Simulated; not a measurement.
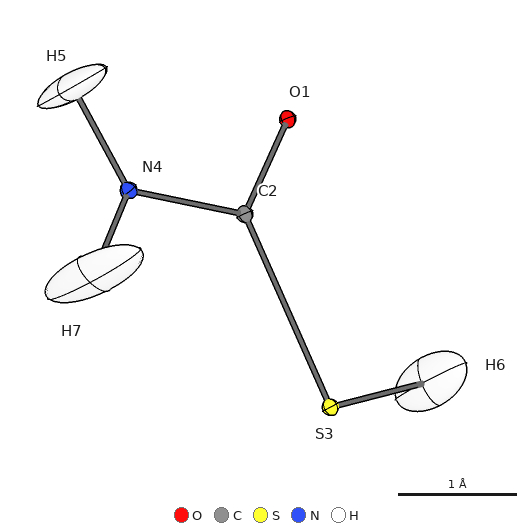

Displacement ellipsoids at the 50 % level, from the internal vibrations of the free molecule (harmonic, no overall translation or rotation; no half-axis is drawn under 0.075 Å). Vibrations computed with RKS PBE0-D4/def2-TZVP. Temperature: 0 K (zero-point motion alone).

> Which atom moves most?

H7, with U_eq = 0.0570 Å².

> Does H7 move more along its bond or across it?

Across it: the root-mean-square amplitude is 0.071 Å along the bond and up to 0.386 Å across, since bending and torsion are softer than stretching.

Give the displacement parameters, one line for each set of equivalent atoms.

```csv
atom,U_eq (Å²),rms amplitudes (Å)
O1,0.00079,"0.016, 0.027, 0.037"
C2,0.0013,"0.033, 0.035, 0.042"
S3,0.00033,"0.011, 0.016, 0.025"
N4,0.0017,"0.028, 0.039, 0.052"
H5,0.0322,"0.075, 0.125, 0.274"
H6,0.0352,"0.078, 0.142, 0.282"
H7,0.0570,"0.071, 0.129, 0.386"
```

The PBE0-D4/def2-TZVP vibrational analysis behind this (7 atoms in its input) took 42 s (wall time) on 4 threads (processor not recorded). The program was a development build.
